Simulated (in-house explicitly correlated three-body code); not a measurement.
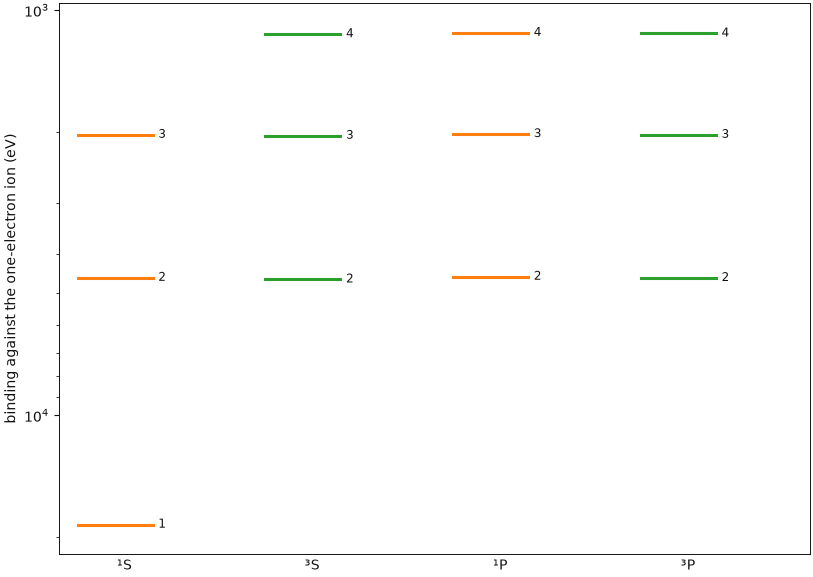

Two electrons around a point charge Z = 37.607. Computed variationally in 260 exponentially correlated functions with an in-house code, non-relativistic, converged to about 10⁻⁸ of the energy. The plot shows the bound S and P states that converged, by term and principal number n, on a logarithmic scale of binding.

Q: How do singlets and triplets lie?

A: The ground state is bound by 18.61 keV. The n = 2 states drawn run, from the deepest, 2 ³S (4620 eV), 2 ³P (4582 eV), 2 ¹S (4576 eV), 2 ¹P (4549 eV). Exchange puts 2 ³S below 2 ¹S by 43.1 eV and 2 ³P below 2 ¹P by 32.7 eV. Quantum defects n − (Z − 1)/√(2 E(binding)): 2 ³S 0.013, 2 ³P 0.005, 2 ¹S 0.004, 2 ¹P −0.002.

Cost: the calculation behind this took 33 s of wall time on one thread of Arm Neoverse V2. The host was shared with other jobs, which can slow a run.
